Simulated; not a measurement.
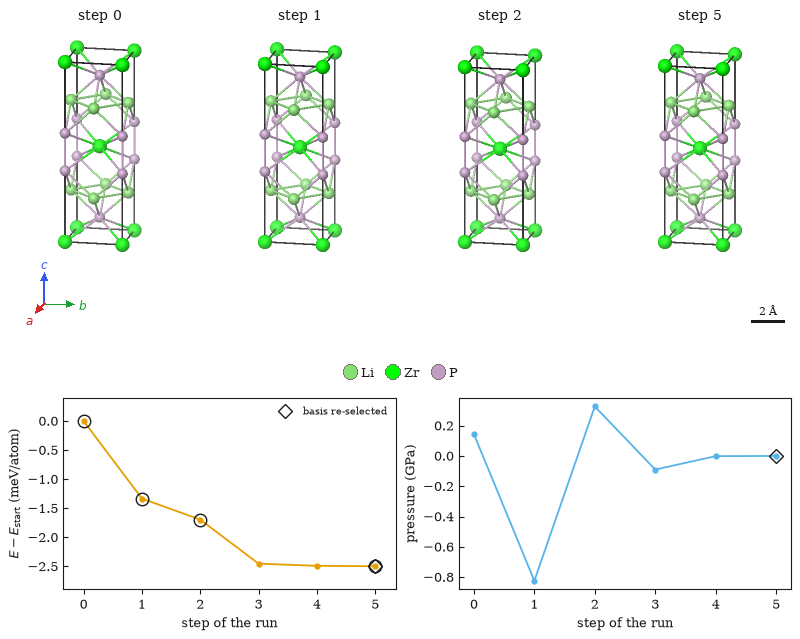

Frames of a relaxation of a crystal of Li$_{2}$ZrP$_{2}$ (built on the BaMn2P2 type), marked on the history of the run. A ball-and-stick model of the conventional cell (2 times the calculation's cell), seen slightly off an axis. Lengths and directions refer to the drawn axes.

Case: BaMn2P2 type (I4/mmm, No. 139).

These are results of an electronic-structure code, DFT PBE, scalar-relativistic, plane waves, PAW, not measurements.

Input
```yaml
crystal:
  lattice:
    - [-1.8005910122, 1.8005910122, 5.7059853623]
    - [1.8005910122, -1.8005910122, 5.7059853623]
    - [1.8005910122, 1.8005910122, -5.7059853623]
  atoms:
    - { symbol: Li, position: [0.75, 0.25, 0.5] }
    - { symbol: Li, position: [0.25, 0.75, 0.5] }
    - { symbol: Zr, position: [0.0, 0.0, 0.0] }
    - { symbol: P, position: [0.395698614, 0.395698614, 0.0] }
    - { symbol: P, position: [0.604301386, 0.604301386, 0.0] }
basis:
  ecutwfc: 420
kpoints:
  mp_grid: { grid: [14, 14, 14] }
hamiltonian:
  xc: pbe
scf:
  occupations: { method: gaussian, width: 0.1 }
output:
  forces: true
  stress: true
  eigenvalues: true
relax:
  adjacent_minimum: "off"
  f_tol: 0.01
  max_steps: 80
  cell: { stress_tol: 0.05 }
```

Run as
```bash
dft run input.yaml --threads 1 --pin off --max-ram 2560MiB --backend cpu --events-out ev --progress --plain --runs-dir out
```

**What happens along the run?**

The energy falls by 2.5 meV per atom in 4 accepted moves (5 points after the start). Largest force component: 0.11 eV/Å at the start, under 0.0001 eV/Å at the end. Pressure: 0.14 GPa at the start and 0.00 GPa at the end. At 1 point the geometry stayed and the basis and grid were re-selected for the new cell (energy shift of less than 0.05 meV per atom at most each time). The largest moves relative to the cell, 0.008 Å, are those of P4 and P5. P5 goes along −c. Li and Zr stay in place. The drawn cell changes as follows: a = b 3.601 → 3.635 Å (+0.9 %), c 11.412 → 11.176 Å (−2.1 %); the volume changes by −0.2 %. Some distances before and after: P4–P5 2.381 → 2.314 Å, Li1–Li2 2.546 → 2.571 Å, Zr3–P4 2.811 → 2.819 Å, Li1–P4 2.451 → 2.446 Å. The space group stays I4/mmm (No. 139). Cost: 2.2 min on 1 thread of Arm Neoverse V1 (shared host), peak memory 0.56 GiB. From step 0 to 1: volume +0.7 %, energy −1.3 meV per atom. From step 1 to 2: P atoms move most (0.02 Å), volume −1.1 %, energy −0.4 meV per atom. From step 2 to 5: volume +0.2 %, energy −0.8 meV per atom.

```csv
step,"E − E(0), meV/atom","largest force component, eV/Å","pressure, GPa","volume, Å³/atom",note
0,0.00,0.1090,0.14,14.800,
1,-1.33,0.1784,-0.82,14.905,
2,-1.70,0.2148,0.33,14.737,
3,-2.45,0.0240,-0.09,14.786,
4,-2.49,0.0001,0.00,14.769,
5,-2.50,0.0001,0.00,14.769,"same geometry, new basis"
```
